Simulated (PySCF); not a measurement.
Run report: GeS (charge +1), geometry relaxation

- system: GeS (germanium sulfide (GeS)), charge +1, multiplicity 2
- method: HF/3-21G, UHF (PySCF 2.14.0)

The atoms were displaced at random from an optimised geometry. The geometry is that of the parent species in another charge or spin state. Figures and captions count atoms from 1; the log counts them from 0 in places.

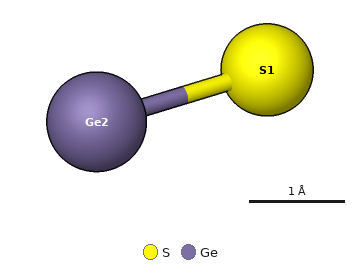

Fig. 1: The starting structure (ball-and-stick view, seen at a tilt; atoms are numbered from 1 in the order of the input). Sticks mark near contacts. Bond lengths as drawn: Ge–S 2.07 Å.

Summary

```csv
quantity,value
outcome,converged
total energy,−2460.587849 hartree
basis functions,35
⟨S²⟩,0.809
zero-point energy,0.001020 hartree
"wavenumbers, lowest and highest",448 cm⁻¹
hardware,"1 thread of Arm Neoverse V1, 24 GiB of memory available, shared host"
wall time,5.7 s
peak memory,0.13 GiB
```

Remarks

The record of the run, not the program, notes: dipole of an ion depends on the origin.

Input (input.py)
```python
from pyscf import gto, scf, symm
from pyscf.hessian import thermo
from pyscf.geomopt.geometric_solver import kernel as optimise

mol = gto.Mole()
mol.atom = 'mol.xyz'
mol.spin = 1
mol.basis = '3-21g'
mol.max_memory = 1860
mol.charge = 1
mol.verbose = 3
mol.build()

calc0 = scf.UHF(mol)
calc0.conv_tol = 1e-10
calc0 = calc0.newton()
converged, mol_eq = optimise(calc0, maxsteps=80)
print('converged:', converged)
print(mol_eq.tostring())

calc0.reset(mol_eq)
mol = mol_eq
calc0.kernel()
e_final = calc0.e_tot
print(f'total energy: {e_final:.8f} hartree')
hess = calc0.Hessian().kernel()
modes = thermo.harmonic_analysis(mol, hess)
thermo.dump_normal_mode(mol, modes)
symm.geom.TOLERANCE = 1e-3  # for the symmetry number
th = thermo.thermo(calc0, modes['freq_au'], 298.15, 101325)
thermo.dump_thermo(mol, th)
```

File mol.xyz
```
2

S     -0.023644     0.012328    -0.051176
Ge     0.008629    -0.032806     2.022132
```

Command:
```bash
OMP_NUM_THREADS=1 python input.py
```

Log
```
#|     Arguments passed to driver run_optimizer():      |#
customengine              <pyscf.geomopt.geometric_solver.PySCFEngine object>
maxiter                   80
----------------------------------------------------------
Custom engine selected.
Bonds will be generated from interatomic distances less than 1.20 times sum of covalent radii
6 internal coordinates being used (instead of 6 Cartesians)
Internal coordinate system (atoms numbered from 1):
Distance 1-2
Translation-X 1-2
Translation-Y 1-2
Translation-Z 1-2
Rotation-A 1-2
Rotation-B 1-2
Rotation-C 1-2
<class 'geometric.internal.Distance'> : 1
<class 'geometric.internal.TranslationX'> : 1
<class 'geometric.internal.TranslationY'> : 1
<class 'geometric.internal.TranslationZ'> : 1
<class 'geometric.internal.RotationA'> : 1
<class 'geometric.internal.RotationB'> : 1
<class 'geometric.internal.RotationC'> : 1
> ===== Optimization Info: ====
> Job type: Energy minimization
> Maximum number of optimization cycles: 80
> Initial / maximum trust radius (Angstrom): 0.100 / 0.300
> Convergence Criteria:
> Will converge when all 5 criteria are reached:
>  |Delta-E| < 1.00e-06
>  RMS-Grad  < 3.00e-04
>  Max-Grad  < 4.50e-04
>  RMS-Disp  < 1.20e-03
>  Max-Disp  < 1.80e-03
> === End Optimization Info ===

Geometry optimization cycle 1
Cartesian coordinates (Angstrom)
 Atom        New coordinates             dX        dY        dZ
   S  -0.023644   0.012328  -0.051176    0.000000  0.000000  0.000000
  Ge   0.008629  -0.032806   2.022132    0.000000  0.000000  0.000000

WARN: Mole.unit (angstrom) is changed to Bohr

WARN: HOMO -0.309047987409279 >= LUMO -0.309047987409279

converged SCF energy = -2460.58663575867  <S^2> = 0.79628843  2S+1 = 2.0457648
--------------- SecondOrderUHF_Scanner gradients ---------------
         x                y                z
0 S     0.0003409073    -0.0004767610     0.0219008379
1 Ge    -0.0003409073     0.0004767610    -0.0219008379
----------------------------------------------
cycle 1: E = -2460.58663576  dE = -2460.59  norm(grad) = 0.0309836
Step    0 : Gradient = 2.191e-02/2.191e-02 (rms/max) Energy = -2460.5866357587
Hessian Eigenvalues: 5.00000e-02 5.00000e-02 5.00000e-02 ... 5.00000e-02 5.00000e-02 2.73248e-01

Geometry optimization cycle 2
Cartesian coordinates (Angstrom)
 Atom        New coordinates             dX        dY        dZ
   S  -0.023974   0.012790  -0.072383   -0.000330  0.000462 -0.021207
  Ge   0.008959  -0.033268   2.043339    0.000330 -0.000462  0.021207
converged SCF energy = -2460.58774280503  <S^2> = 0.80453164  2S+1 = 2.0538078
--------------- SecondOrderUHF_Scanner gradients ---------------
         x                y                z
0 S     0.0000953849    -0.0001333964     0.0061277932
1 Ge    -0.0000953849     0.0001333964    -0.0061277932
----------------------------------------------
cycle 2: E = -2460.58774281  dE = -0.00110705  norm(grad) = 0.00866911
Step    1 : Displace = 2.121e-02/2.121e-02 (rms/max) Trust = 1.000e-01 (=) Grad = 6.130e-03/6.130e-03 (rms/max) E (change) = -2460.5877428050 (-1.107e-03) Quality = 1.260
Hessian Eigenvalues: 5.00000e-02 5.00000e-02 5.00000e-02 ... 5.00000e-02 5.00000e-02 1.96794e-01

Geometry optimization cycle 3
Cartesian coordinates (Angstrom)
 Atom        New coordinates             dX        dY        dZ
   S  -0.024102   0.012969  -0.080622   -0.000128  0.000179 -0.008239
  Ge   0.009087  -0.033447   2.051578    0.000128 -0.000179  0.008239
converged SCF energy = -2460.58784760836  <S^2> = 0.80812171  2S+1 = 2.0573009
--------------- SecondOrderUHF_Scanner gradients ---------------
         x                y                z
0 S     0.0000102453    -0.0000143281     0.0006581876
1 Ge    -0.0000102453     0.0000143281    -0.0006581876
----------------------------------------------
cycle 3: E = -2460.58784761  dE = -0.000104803  norm(grad) = 0.000931151
Step    2 : Displace = 8.242e-03/8.242e-03 (rms/max) Trust = 1.414e-01 (+) Grad = 6.584e-04/6.584e-04 (rms/max) E (change) = -2460.5878476084 (-1.048e-04) Quality = 1.098
Hessian Eigenvalues: 5.00000e-02 5.00000e-02 5.00000e-02 ... 5.00000e-02 5.00000e-02 1.75656e-01

Geometry optimization cycle 4
Cartesian coordinates (Angstrom)
 Atom        New coordinates             dX        dY        dZ
   S  -0.024118   0.012991  -0.081613   -0.000015  0.000022 -0.000991
  Ge   0.009103  -0.033469   2.052569    0.000015 -0.000022  0.000991
converged SCF energy = -2460.58784888428  <S^2> = 0.80856988  2S+1 = 2.0577365
--------------- SecondOrderUHF_Scanner gradients ---------------
         x                y                z
0 S     0.0000003640    -0.0000005091     0.0000233843
1 Ge    -0.0000003640     0.0000005091    -0.0000233843
----------------------------------------------
cycle 4: E = -2460.58784888  dE = -1.27593e-06  norm(grad) = 3.30822e-05
Step    3 : Displace = 9.918e-04/9.918e-04 (rms/max) Trust = 2.000e-01 (+) Grad = 2.339e-05/2.339e-05 (rms/max) E (change) = -2460.5878488843 (-1.276e-06) Quality = 1.034
Hessian Eigenvalues: 5.00000e-02 5.00000e-02 5.00000e-02 ... 5.00000e-02 5.00000e-02 1.69416e-01

Geometry optimization cycle 5
Cartesian coordinates (Angstrom)
 Atom        New coordinates             dX        dY        dZ
   S  -0.024118   0.012991  -0.081649   -0.000001  0.000001 -0.000037
  Ge   0.009103  -0.033469   2.052605    0.000001 -0.000001  0.000037
converged SCF energy = -2460.58784888587  <S^2> = 0.80857703  2S+1 = 2.0577435
--------------- SecondOrderUHF_Scanner gradients ---------------
         x                y                z
0 S     0.0000000018    -0.0000000025     0.0000001135
1 Ge    -0.0000000018     0.0000000025    -0.0000001135
----------------------------------------------
cycle 5: E = -2460.58784889  dE = -1.58298e-09  norm(grad) = 1.60609e-07
```

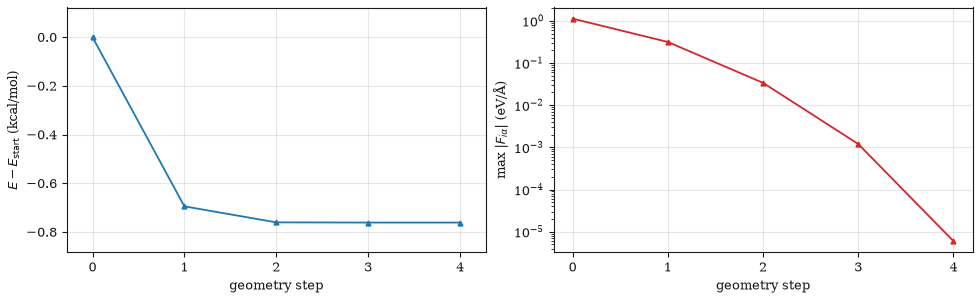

Fig. 2: Progress of the relaxation, step by step (steps are counted from 0).

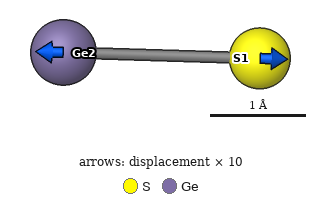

Fig. 3: The starting structure with the displacements as blue arrows, magnified 10 times (ball-and-stick view, seen at a tilt). The two geometries are laid on each other by the best rigid fit. After 4 geometry steps the energy has fallen by 0.76 kcal/mol. Largest force component: 1.1 eV/Å at the start, under 0.0001 eV/Å at the end. The largest moves after the best rigid fit, 0.030 Å, are those of S1 and Ge2. By element the largest moves are Ge 0.030 Å, S 0.030 Å. Among the contacts that change: S1–Ge2 2.074 → 2.135 Å. (Atoms are counted from 1 in the order of the input.)

```
Step    4 : Displace = 3.653e-05/3.653e-05 (rms/max) Trust = 2.828e-01 (+) Grad = 1.136e-07/1.136e-07 (rms/max) E (change) = -2460.5878488859 (-1.583e-09) Quality = 0.980
Hessian Eigenvalues: 5.00000e-02 5.00000e-02 5.00000e-02 ... 5.00000e-02 5.00000e-02 1.69416e-01
Converged! =D

converged: True
S          -0.02411835        0.01299138       -0.08164949
Ge          0.00910335       -0.03346938        2.05260549

WARN: HOMO -0.312094767252819 >= LUMO -0.312094767252819

converged SCF energy = -2460.5878488859  <S^2> = 0.808588  2S+1 = 2.0577541
total energy: -2460.58784889 hartree
Mode                                 0
Irrep
Freq [cm^-1]                      447.6792
Reduced mass [au]                  38.6759
Force const [Dyne/A]                4.5669
Char temp [K]                     644.1107
Normal mode                   x     y     z
       0   S                 0.00 -0.00  0.15
       1  Ge                -0.00  0.00 -0.06
temperature 298.1500 [K]
pressure 101325.00 [Pa]
Rotational constants [GHz] inf 4.98470 4.98470
Symmetry number 1
Zero-point energy (ZPE) 0.00102 [Eh]   2677.716 [J/mol]
                           tot       elec      trans        rot        vib
Entropy [J/mol/K]       243.453      5.763    166.752     67.579      3.359
Cv [J/mol/K]             26.502      0.000     12.472      8.314      5.715
Cp [J/mol/K]             34.816      0.000     20.786      8.314      5.715
Internal energy [J/mol]                      3718.434   2478.956   3375.561
Internal energy [Eh]   -2460.58420  -2460.58785
Enthalpy [J/mol]                             6197.391   2478.956   3375.561
Enthalpy [Eh]          -2460.58326
Gibbs free energy [J/mol]                  -43519.628 -17669.837   2374.073
Gibbs free energy [Eh] -2460.61090
```

Trajectory as extended XYZ (Å, eV, eV/Å), 5 frames, from step=0 to step=4
```
2
Properties=species:S:1:pos:R:3:forces:R:3 step=0 energy=-66955.97334
S    -0.0236    0.0123   -0.0512   -0.0175   0.0245  -1.1262
Ge    0.0086   -0.0328    2.0221    0.0175  -0.0245   1.1262
2
Properties=species:S:1:pos:R:3:forces:R:3 step=1 energy=-66956.00346
S    -0.0240    0.0128   -0.0724   -0.0049   0.0069  -0.3151
Ge    0.0090   -0.0333    2.0433    0.0049  -0.0069   0.3151
2
Properties=species:S:1:pos:R:3:forces:R:3 step=2 energy=-66956.00631
S    -0.0241    0.0130   -0.0806   -0.0005   0.0007  -0.0338
Ge    0.0091   -0.0334    2.0516    0.0005  -0.0007   0.0338
2
Properties=species:S:1:pos:R:3:forces:R:3 step=3 energy=-66956.00635
S    -0.0241    0.0130   -0.0816    0.0000   0.0000  -0.0012
Ge    0.0091   -0.0335    2.0526    0.0000   0.0000   0.0012
2
Properties=species:S:1:pos:R:3:forces:R:3 step=4 energy=-66956.00635
S    -0.0241    0.0130   -0.0816    0.0000   0.0000   0.0000
Ge    0.0091   -0.0335    2.0526    0.0000   0.0000   0.0000
```
